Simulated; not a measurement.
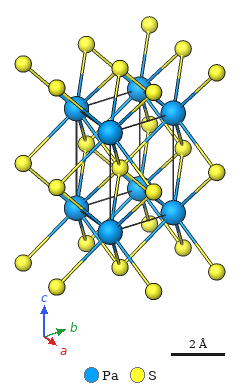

This is the input geometry for a relaxation of solid PaS (built on the WC type) (coarse preliminary run). Style: ball-and-stick. Shown: the cell of the calculation, slightly off an axis.

Case: volume 23.490 Å^3/atom.

Method: DFT PBE+U, scalar-relativistic, plane waves, PAW.

Input
```yaml
crystal:
  lattice:
    - [3.72559745, 0.0, 0.0]
    - [-1.862798725, 3.226462036, 0.0]
    - [0.0, 0.0, 3.9083605532]
  atoms:
    - { symbol: Pa, position: [0.0, 0.0, -9.902e-07], spin: 1.02 }
    - { symbol: S, position: [0.6666666667, 0.3333333333, 0.5000009902] }
basis:
  ecutwfc: 420
  ecutrho_ratio: 4
kpoints:
  mp_grid: { grid: [6, 6, 6] }
hamiltonian:
  xc: pbe
  hubbard:
    sites:
      - { species: Pa, l: f, u_eff: 3.0, starting_ns: start.occupation_matrices }
    ns_hold: { iters: 6 }
scf:
  occupations: { method: gaussian, width: 0.05 }
  lower_state_search: "off"
output:
  forces: true
  stress: true
  eigenvalues: true
  populations: true
magnetization:
  spin_polarized: true
relax:
  f_tol: 0.01
  max_steps: 40
  cell: { stress_tol: 0.1, fix: [volume] }
```

Question: Predict the outcome.

Answer: The atoms keep their places relative to the cell (all moves are under 0.005 Å). The drawn cell changes at constant volume: a = b 3.726 → 3.718 Å (−0.2 %), c 3.908 → 3.925 Å (+0.4 %). The space group stays P-6m2 (No. 187). Over 1 accepted move (2 points after the start) the energy falls by 0.2 meV per cell of the calculation. The pressure goes from 0.17 to 0.12 GPa. At 1 point the geometry stayed and the basis and grid were re-selected for the new cell (energy shift of less than 0.05 meV per cell of the calculation at most each time). The run took about 90 core-seconds on a shared host.

The structure at the end:

```
CELL_PARAMETERS angstrom
3.71787 0.00000 0.00000
-1.85894 3.21977 0.00000
0.00000 0.00000 3.92462
ATOMIC_POSITIONS crystal
Pa 0.00000 0.00000 0.00000
S 0.66667 0.33333 0.50000
```
